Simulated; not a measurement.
Single-point calculation, with input and output: Fe3Br

System: Fe3Br (Pm-3m, 4 atoms in the cell).
Method: DFT, PBE, plane waves, PAW.

The structure was made by swapping elements on the sites of another compound; it need not be a known phase.

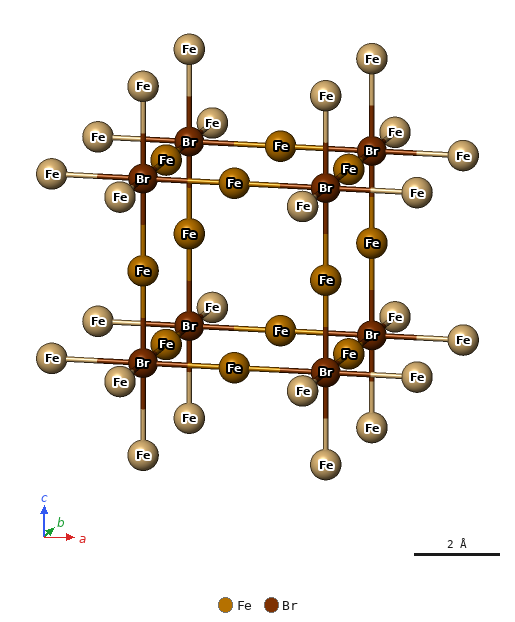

Fig. 1: The input geometry (ball-and-stick view of the cell of the calculation, seen slightly off an axis; neighbours outside the cell are drawn fainter).

Input
```yaml
crystal:
  lattice:
    - [4.4466778838, 0.0, 0.0]
    - [0.0, 4.4466778838, 0.0]
    - [0.0, 0.0, 4.4466778838]
  atoms:
    - { symbol: Fe, position: [0.5, 0.0, 0.0], spin: 2.58 }
    - { symbol: Fe, position: [0.0, 0.5, 0.0], spin: 2.58 }
    - { symbol: Fe, position: [0.0, 0.0, 0.5], spin: 2.58 }
    - { symbol: Br, position: [0.0, 0.0, 0.0] }
basis:
  ecutwfc: 420
kpoints:
  mp_grid: { grid: [10, 10, 10] }
hamiltonian:
  xc: pbe
scf:
  occupations: { method: gaussian, width: 0.1 }
  max_iter: 80
output:
  forces: true
  eigenvalues: true
  stress: true
magnetization:
  spin_polarized: true
ENCUT: 400
```

Run as:
```bash
dft run input.yaml --threads 1 --pin off --max-ram 2560MiB --backend cpu --events-out ev --progress --plain --runs-dir out
```

Output
```
Error: YAML parse error: error: line 26 column 1: unknown field `ENCUT`, expected one of crystal, accuracy, basis, kpoints, hamiltonian, magnetization, projection, total_charge, correlation, batch, efield, external_charges, scf, relax, neb, saddle, md, ramp, phonons, dielectric, real_time, elastic, magnetic_configurations, gw, evaluate, workflow, output, checkpoint, execution
  --> <input>:26:1
   |
24 | magnetization:
25 |   spin_polarized: true
26 | ENCUT: 400
   | ^ unknown field `ENCUT`, expected one of crystal, accuracy, basis, kpoints, hamiltonian, magnetization, projection, total_charge, correlation, batch, efield, external_charges, scf, relax, neb, saddle, md, ramp, phonons, dielectric, real_time, elastic, magnetic_configurations, gw, evaluate, workflow, output, checkpoint, execution
```

What the run reported

- outcome: refused by the program
- space group (tolerance 0.01 Å): Pm-3m (221)
- hardware: 1 thread of Arm Neoverse V2, 112 GiB of memory available, shared host

Diagnosis

The input was spoiled on purpose: a keyword of another program (`ENCUT`). The program refused the input: “YAML parse error: error: line 26 column 1: unknown field `ENCUT`, expected one of crystal, accuracy, basis, kpoints, hamiltonian, magnetization, projection, total_charge, correlation, batch, efield, external_charges, scf, relax, neb, saddle, md, ramp, phonons, dielectric, real_time, elastic, magnetic_configurations, …”

The run behind this (4 atoms in its input) lasted 0.03 s of wall time on one thread of Arm Neoverse V2. The machine was shared with other jobs. The program was a development build.
